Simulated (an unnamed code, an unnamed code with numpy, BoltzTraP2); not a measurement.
## SnCl2 (invented, CdI2 type): polar coupling, polarons and model mobilities

Aim: how strongly do carriers in SnCl2 (invented, CdI2 type) couple to the lattice, and what mobility can be expected? The cell was relaxed beforehand at this level; its volume lies 10.8 % over that of the starting entry.

Program: the unnamed code. Level of theory: DFT PBEsol, scalar-relativistic, plane waves, PAW. Results are calculated unless marked as measured.

### 1. Starting point

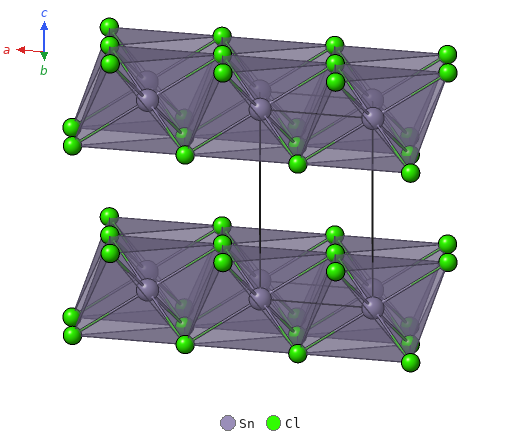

The starting structure, seen from a free direction (tin purple, chlorine green). 2×1×1 cells are drawn. Some periodic images of atoms are drawn too.

### 2. Tight relaxation

The runs that follow take small differences, which need a base closer to rest than an ordinary relaxation gives.

input.yaml

```yaml
crystal:
  lattice:
    - [4.2029731253, 0.0, 0.0]
    - [-2.1014865626, 3.6398814979, 0.0]
    - [0.0, 0.0, 6.1955239824]
  atoms:
    - { symbol: Sn, position: [0.0, 0.0, 0.0] }
    - { symbol: Cl, position: [0.3333333333, 0.6666666667, 0.240191385] }
    - { symbol: Cl, position: [0.6666666667, 0.3333333333, 0.759808615] }
kpoints:
  mp_grid: { grid: [9, 9, 6] }
hamiltonian:
  xc: pbesol
scf:
  occupations: { method: fixed }
output:
  forces: true
  stress: true
  eigenvalues: true
relax:
  adjacent_minimum: "off"
  f_tol: 0.001
  max_steps: 60
  cell: { stress_tol: 0.01 }
```

Launch:

```bash
$ dft run input.yaml --threads 2 --pin off --max-ram 5120MiB --backend cpu --events-out ev --progress --plain --runs-dir out
```

Numbers of over 12 decimals in the logs are rounded to 6 here.

Log:

```text
Engine: dft, x86_64-unknown-linux-gnu
Pseudopotentials: kind: paw
Pseudopotential: Sn, paw, valence charge 14, recommended cutoff 420 eV (normal), Sn.paw
Pseudopotential: Cl, paw, valence charge 7, recommended cutoff 420 eV (normal), Cl.paw
Functional definition: PBEsol
  exchange = pbesol_x
  correlation = pbesol_c
Crystal: 3 atoms, lattice volume = 94.781 Å³
[...]
F+E_penalty+E_count = -8074.19985667 eV   max|allowed force component| = 3.580e-4 eV/Å   (the final SCF, on the basis selected at the relaxed cell)
  cell:  # Å, volume = 94.8169 Å³
    - [4.204002, -2.8874782200898936e-11, 0]
    - [-2.102001, 3.640773, 0]
    - [0, 0, 6.194828]
  atoms:
    - { symbol: Sn, position: [0, 0, 0] }
    - { symbol: Cl, position: [0.333333, 0.666667, 0.240060] }
    - { symbol: Cl, position: [0.666667, 0.333333, 0.759940] }
[key lines of the parts left out:]
SCF converged after 5 iterations
Free energy (F): -8074.199857 eV
Fermi energy:    2.927074 eV
P = ⅓ Tr σ = 0.0035 GPa (0.035 kbar)
```

Run time: 6.1 s. Hardware: 2 threads of Intel Xeon Platinum 8488C (Sapphire Rapids), shared host; peak memory 0.48 GiB.

Little changed from the start: no atom moved by 0.005 Å and no cell edge by 0.1 %.

Numbers from this step:

```
free energy                         : -8074.1999 eV
pressure                            : 0.003507 GPa
energy per atom                     : -2691.4000 eV
volume per atom                     : 31.61 Å³
VBM k                               : 0.3333, 0.3333, -0.5
CBM k                               : 0, 0, -0.5
gap on the ground-state mesh        : 2.039 eV
direct gap on the ground-state mesh : 2.603 eV
```

### 3. Effective masses

Central differences along 13 directions give the curvature at each extremum. Two step lengths are used, which the caption names.

input.yaml

```yaml
crystal:
  lattice:
    - [4.2040021471, 0.0, 0.0]
    - [-2.1020010735, 3.640772657, 0.0]
    - [0.0, 0.0, 6.1948275746]
  atoms:
    - { symbol: Sn, position: [0.0, 0.0, 0.0] }
    - { symbol: Cl, position: [0.3333333333, 0.6666666667, 0.2400596273] }
    - { symbol: Cl, position: [0.6666666667, 0.3333333333, 0.7599403727] }
kpoints:
  mp_grid: { grid: [9, 9, 6] }
hamiltonian:
  xc: pbesol
scf:
  occupations: { method: gaussian, width: 0.01 }
  n_extra_bands: 9
output:
  eigenvalues: true
  eigenstates:
    kpoints:
      - [0.0, 0.0, -0.5]
      - [0.005352702, -0.002676351, -0.5]
      - [0.0, 0.004635576, -0.5]
      - [0.0, 0.0, -0.492112501]
      - [0.003784932, 0.001385381, -0.5]
      - [0.003784932, -0.005170313, -0.5]
      - [0.003784932, -0.001892466, -0.494422696]
      - [0.003784932, -0.001892466, -0.505577304]
      [... 98 more points cut here ...]
checkpoint:
  read: start.run
  write: ck
  compress: false
  write_wavefunctions: false
  write_every: 100000
```

Log:

```text
Warning: checkpoint.read: basis.xc_grid differs: saved 2, current 1 (points along each axis for each point of the dense box; where the key is left out runs that use forces, runs that use the stress, dielectric runs by a finite field, finite-displacement phonons, runs of phonons.displacement_patterns under a GGA or a meta-GGA, phonons by method: dfpt, dielectric runs by the response, runs on support functions, runs on [...]
[...]
--- Band table (eV; the first three rows and the last of 62) ---
  k-point 0: bands = [... 10 lower, 0.6529, 0.6529, 1.2326, 1.6779, 5.1467, 6.8858, 6.8858, 10.0577, ... 5 higher]
  k-point 1: bands = [... 10 lower, 0.6776, 0.6776, 0.9787, 1.9354, 5.1042, 6.8611, 6.8611, 10.2083, ... 5 higher]
  k-point 2: bands = [... 10 lower, 0.6831, 0.7080, 0.7080, 2.2408, 5.0141, 6.8128, 6.8128, 10.6413, ... 5 higher]
  k-point 61: bands = [... 10 lower, -0.4211, 1.0170, 1.0170, 2.9271, 7.0226, 7.0226, 7.4284, 11.2195, ... 5 higher]
[key lines of the parts left out:]
SCF converged after 3 iterations
Free energy (F): -8074.199873 eV
Fermi energy:    3.946574 eV
```

Wall time 4.2 s (2 threads); peak memory 0.46 GiB; 8.1 s of CPU time.

Numbers from this step:

| Quantity | Value |
| --- | --- |
| gap | 2.039 eV |
| least direct gap at the extrema | 2.603 eV |

Principal masses from central differences at 0.008 and 0.03 1/Å; none where several bands meet, where no mass tensor could be fitted or where the gap at the point is too small for a parabola. Band extrema:

| band | point | k1 | k2 | k3 | valleys in the zone | degeneracy | E - E_VBM (eV) | direct gap there (eV) | m1 (m_e) | m2 (m_e) | m3 (m_e) | DOS mass of one valley (m_e) | conductivity mass (m_e) | non-parabolicity (1/eV) |
| --- | --- | --- | --- | --- | --- | --- | --- | --- | --- | --- | --- | --- | --- | --- |
| conduction | A | 0 | 0 | -0.5 | 1 | 1 | 2.039 | 2.603 | 0.398 | 0.398 | 2.03 | 0.685 | 0.543 | - |
| valence | H | 0.3333 | 0.3333 | -0.5 | 2 | 1 | 0 | 4.096 | 1.02 | 1.02 | 1.96 | 1.27 | 1.21 | - |

The refined gap is 2.039 eV, within a few meV of the value on the ground-state mesh.

### 4. Deformation potentials

Levels of different cells share no zero. Differences between bands need none; single edges are taken against the potential at the nuclei and a deep semicore band.

This step: DFT PBEsol, scalar-relativistic, plane waves, PAW (unnamed code with numpy post-processing).

This step gave:

- conduction volume potential: -0.718 eV, from the deepest semicore band
- valence volume potential: -0.266 eV, from the deepest semicore band
- longitudinal constants: 29.3, 29.3, 3.1 GPa, along x, y and z of the run's Cartesian frame, ions relaxed
- modulus for uniform scaling (Voigt): 9.5 GPa
- bulk modulus: 3 GPa
- volume deformation potential of the gap: -0.453 eV, dE_gap/dlnV

Central differences at +-0.005; hydro per unit volume strain; mean over a degenerate set; potential at the nuclei: smooth potential under a Gaussian of 0.2 Å, mean over atoms; neither reference gives absolute potentials. Deformation, by row:

| strain | band | point | kx (Å⁻¹) | ky (Å⁻¹) | kz (Å⁻¹) | dE/d(strain), from the electrostatic potential at the nuclei (eV) | the same from the deepest semicore band (eV) | lowest branch less the mean (eV) | highest branch less the mean (eV) |
| --- | --- | --- | --- | --- | --- | --- | --- | --- | --- |
| hydro | conduction | A | 0 | 0 | -0.507 | -1.616 | -0.718 | - | - |
| hydro | valence | H | -0.996 | 0 | -0.507 | -1.163 | -0.266 | - | - |
| xx | conduction | A | 0 | 0 | -0.507 | -2.593 | -1.34 | - | - |
| xx | valence | H | -0.996 | 0 | -0.507 | -1.146 | 0.107 | - | - |
| zz | conduction | A | 0 | 0 | -0.507 | 0.345 | 0.467 | - | - |
| zz | valence | H | -0.996 | 0 | -0.507 | -1.083 | -0.961 | - | - |

One per cent more volume, by uniform scaling, moves the gap of 2.04 eV by -5 meV.

### 5. Zone-centre phonons and dielectric response

Polar scattering is set by the two dielectric constants and the longitudinal optical modes, which linear response at the zone centre gives.

This step: DFT PBEsol, scalar-relativistic, plane waves, PAW (unnamed code).

input.yaml, the sections that differ from step 3:

```yaml
scf:
  occupations: { method: fixed }
output:
  eigenvalues: true
phonons:
  method: dfpt
  dielectric: true
  rigid_motions: translations
# crystal, kpoints, hamiltonian: as in step 3
# checkpoint: removed
```

Log:

```text
[...]
Crystal: 3 atoms, lattice volume = 94.817 Å³
Basis set: ecut = 420 eV, 1851 PW (Γ), exchange–correlation on 60×60×90 points (8 copies of the dense FFT grid, shifted against one another)
Bands: 18, of which v1, the nominal top of the filled ones, is band 14 counted from 1 (13 counted from 0)
Symmetry: 12 space group operations
k-points: 140 of 486 (irreducible under 2 space group operations, time reversal used)
[...]
optical modes at Γ + LO–TO along q̂ = [1.0000, 0.0000, 0.0000]:
      ω (cm⁻¹)  modes    IR ((D/Å)²/amu)
[...]
optical modes at Γ + LO–TO along q̂ = [0.0000, 1.0000, 0.0000]:
      ω (cm⁻¹)  modes    IR ((D/Å)²/amu)
[...]
optical modes at Γ + LO–TO along q̂ = [0.0000, 0.0000, 1.0000]:
      ω (cm⁻¹)  modes    IR ((D/Å)²/amu)
         57.22      2            18.4107
        147.33      2             0.0000
        172.41      1             0.0000
        203.99      1             1.1006
[key lines of the parts left out:]
SCF converged after 9 iterations
Free energy (F): -8074.199857 eV
Fermi energy:    2.927074 eV
```

It took 69 s on 2 threads; peak memory 1.2 GiB; 2.3 min of CPU time.

Numbers from this step:

- point group: -3m

ε∞:

```
4.69 0.00 0.00
0.00 4.69 0.00
0.00 0.00 2.97
```

ε₀ (ions relaxed, fixed cell):

```
67.93  0.00  0.00
 0.00 67.93  0.00
 0.00  0.00  3.71
```

Born charge (rows field, columns displacement) (e), principal values of the symmetric part by kind of site:

```csv
atom,atoms with these values,low,middle,high,mean
Sn1,1,1.46,4.21,4.21,3.29
Cl2,2,-2.10,-2.10,-0.73,-1.65
```

In full for Sn1:

```
4.21 0.00 0.00
0.00 4.21 0.00
0.00 0.00 1.46
```

Transverse modes. Infrared lines, with heights relative to the strongest:

| position (cm⁻¹) | label | IR intensity ((D/A)^2/amu), degenerate modes summed, relative |
| --- | --- | --- |
| 57 | Eu | 100 |
| 147 | Eg | 0.0 |
| 172 | A1g | 0.0 |
| 182 | A2u | 6.0 |

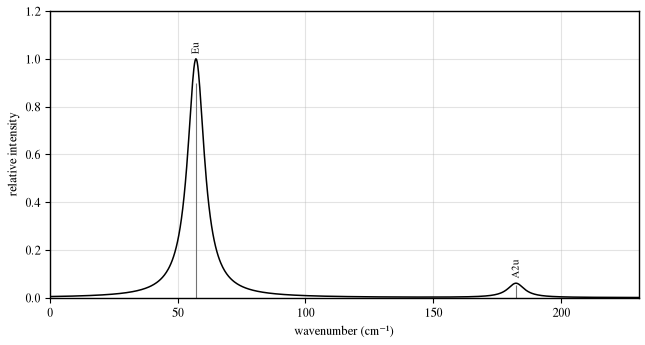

The infrared spectrum, broadened with Lorentzians of width 8 cm⁻¹; bars mark the lines.

No LO-TO term; unit eigenvectors of the mass-weighted matrix. Modes at Γ, with each element's share of the kinetic energy:

```csv
mode,frequency (cm⁻¹),symmetry,Sn %,Cl %
1,0.0,-,63,37
2,0.0,-,63,37
3,0.0,-,63,37
4,57.2,Eu,37,63
5,57.2,Eu,37,63
6,147.3,Eg,0,100
7,147.3,Eg,0,100
8,172.4,A1g,0,100
9,182.4,A2u,37,63
```

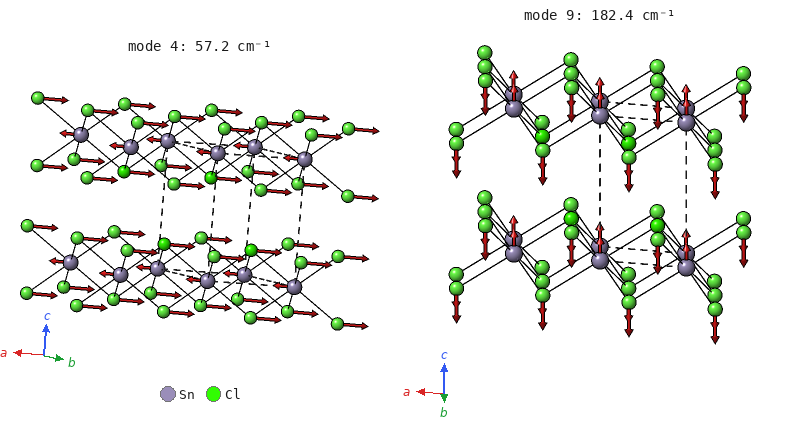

Displacement patterns of modes 4 and 9 at Γ; arrows are exaggerated. 2×1×1 cells are drawn. Some periodic images of atoms are drawn too.

The ions raise the dielectric constant from 4.12 to 46.5, as means over the axes. At Γ itself the modes leave out the LO-TO term; with it the longitudinal polar modes lie above their transverse partners.

### 6. Polaron and mobility models

The masses and dielectric data now enter closed formulas: Feynman's polaron for polar coupling.

This step: DFT PBEsol, scalar-relativistic, plane waves, PAW (unnamed code with numpy post-processing).

Numbers from this step:

* electron hydrogenic level: 3.42 meV, effective-mass donor or acceptor, conductivity mass and static constant
* electron bohr radius: 45.3 Å
* hole hydrogenic level: 7.63 meV, effective-mass donor or acceptor, conductivity mass and static constant
* hole bohr radius: 20.3 Å
* Wannier exciton binding: 301, 2.36 meV, with eps_inf and with eps_static

Isotropic Froehlich model, one effective LO mode; binding, v, w, mass and radius near 0 K, while the mobility takes v and w at 300 K. Polarons, by row:

```
 carrier  Froehlich alpha  alpha hw (meV)  Feynman binding energy (meV)     v     w  model mass v²/w² (band masses)  radius (Å)  Hellwarth mobility at 300 K (cm²/Vs)
electron             4.15             110                           118  3.69  2.28                            2.62        16.6                                  7.01
    hole             5.65             149                           167  4.43  1.91                            5.38        9.73                                  1.53
```

Polar modes alone. Electron mobility, Hellwarth polaron against temperature:

| temperature (K) | electron mobility, Hellwarth polaron (cm²/Vs) |
| --- | --- |
| 100 | 28.1 |
| 150 | 13.1 |
| 200 | 9.36 |
| 300 | 7.01 |
| 400 | 6.16 |
| 500 | 5.68 |
| 700 | 5.12 |

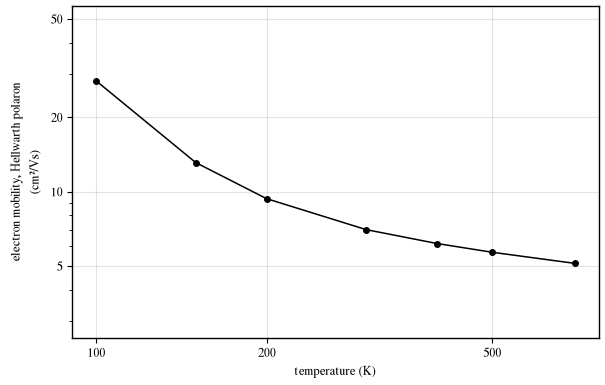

Electron mobility, Hellwarth polaron against temperature.

Polar modes alone. The hole mobility, Hellwarth polaron by temperature:

| temperature (K) | hole mobility, Hellwarth polaron (cm²/Vs) |
| --- | --- |
| 100 | 6.21 |
| 150 | 2.72 |
| 200 | 1.94 |
| 300 | 1.53 |
| 400 | 1.42 |
| 500 | 1.36 |
| 700 | 1.3 |

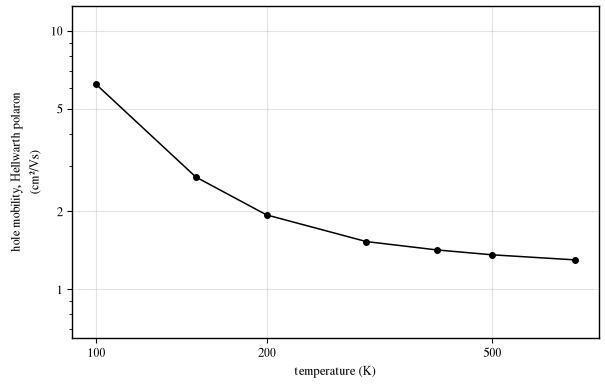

Hole mobility, Hellwarth polaron against temperature.

Formulas: α = (e²/4πε₀ħ)(1/ε∞ − 1/ε₀)√(m/2ħω) with the density-of-states mass of one valley; Feynman's variational v and w at temperature (Ōsaka), with Hellwarth's mobility on the conductivity mass; acoustic rate ∝ D² kT g(E)/C; Brooks–Herring impurities; elastic rates added at each energy, and the polar term solved with its in-scattering on Rode's ladder of energies E ± ħω; hydrogenic level 13.6 eV · m/ε₀² on the conductivity mass.

The models took:

| Item | Value |
| --- | --- |
| masses from | DFT PBEsol, scalar-relativistic, plane waves, PAW  |
| coupling from | DFT PBEsol, scalar-relativistic, plane waves, PAW  |
| ε∞ | 4.119  |
| ε static | 46.52  |
| LO energy | 26.42 meV, effective (Hellwarth-Biaggio B) |
| longitudinal modulus | 20.6 GPa |
| potential reference | deepest semicore band  |
| electron DOS mass | 0.685 m_e, one valley and band |
| electron conductivity mass | 0.543 m_e |
| electron valleys or bands | 1  |
| hole DOS mass | 1.27 m_e, one valley and band |
| hole conductivity mass | 1.21 m_e |
| hole valleys or bands | 2  |

### 7. Results

| Property | Result |
| --- | --- |
| electron polaron | α = 4.15, binding 118 meV, Hellwarth mobility (polar modes) 7.01 cm²/Vs at 300 K |
| hole polaron | α = 5.65, binding 167 meV, Hellwarth mobility (polar modes) 1.53 cm²/Vs at 300 K |
| electron hydrogenic level | 3.42 meV, effective-mass donor or acceptor, conductivity mass and static constant |
| electron bohr radius | 45.3 Å |
| hole hydrogenic level | 7.63 meV, effective-mass donor or acceptor, conductivity mass and static constant |
| hole bohr radius | 20.3 Å |
| Wannier exciton binding | 301, 2.36 meV, with eps_inf and with eps_static |

**Reading.** Both carriers couple with intermediate strength, and form large polarons of raised mass. No relaxation-time mobility is given for the electron: its polar coupling is too strong for a scattering picture. No relaxation-time mobility is given for the hole: its polar coupling is too strong for a scattering picture. The continuum model cannot tell whether a carrier traps itself on a few atoms, as holes do in many halides and oxides. The masses differ strongly by direction, which one averaged mobility hides. These are closed-form models on parabolic, isotropic bands, good for trends. They leave out intervalley, optical deformation and piezoelectric scattering, so where polar coupling is weak the mobilities can be several times too high, for holes up to ten times. Semilocal functionals usually give gaps that are too small, and light masses that are too light along with them. Spin–orbit coupling is left out, which can shift and split bands of the heavier elements. The structure was built on a prototype and is not known to exist; its stability against other structures was not tested. If the crystal is layered, the relaxed spacing and all that follows from it lack the dispersion forces that bind the layers.

[Launcher and loader lines and one remark on files are left out of these logs.]

[Logs are printed without paths, hosts, clocks, repeated set-up lines and the standing remarks that a program may print on its own settings, such as how far it seeks lower states.]

[Hosts, paths, dates, database ids (printed as entryN), source tags and the programs' standing remarks are cut or masked in the printed files.]
